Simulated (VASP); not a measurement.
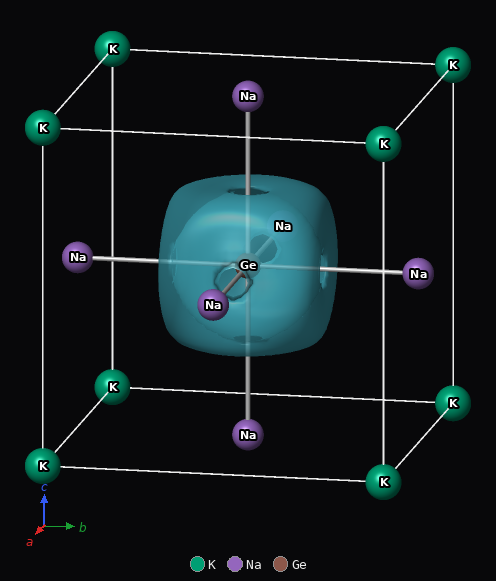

*KNa3Ge. Isosurface of the ELF at 0.65 (cyan), seen slightly off an axis. Only the valence region is drawn (cores and ρ < 0.01 e/Å³ removed). Sticks mark near contacts.*

Space group Pm-3m; a generated structure, not necessarily the stable one.

Method: VASP, Kohn-Sham DFT of a periodic cell, PBE, VASP PAW PBE potentials, recommended.

In a PAW calculation such maps are meaningful between the atoms, not at the nuclei.

What do the ELF domains correspond to?

At this value the surface marks out one region wrapped around Ge (its valence shell), counted in one cell of 5 atoms. Any copies at cell faces, edges or corners count once.

Values along some short contacts:
Na–Ge (2.90 Å): the ELF peaks at about 0.65 in the valence shell of Ge, 1.3 Å from its nucleus, and is about 0.55 at the midpoint. K–Na (4.10 Å): the ELF is about 0.05 at the midpoint: no shared electron pair shows on this line.

Time and hardware: the PBE single point behind this (5 atoms in its input) took 48 s on one MPI rank of Intel Xeon Platinum 8488C (Sapphire Rapids). The command was `mpirun -np 1 vasp_std > vasp.out`. The host was shared with other jobs.
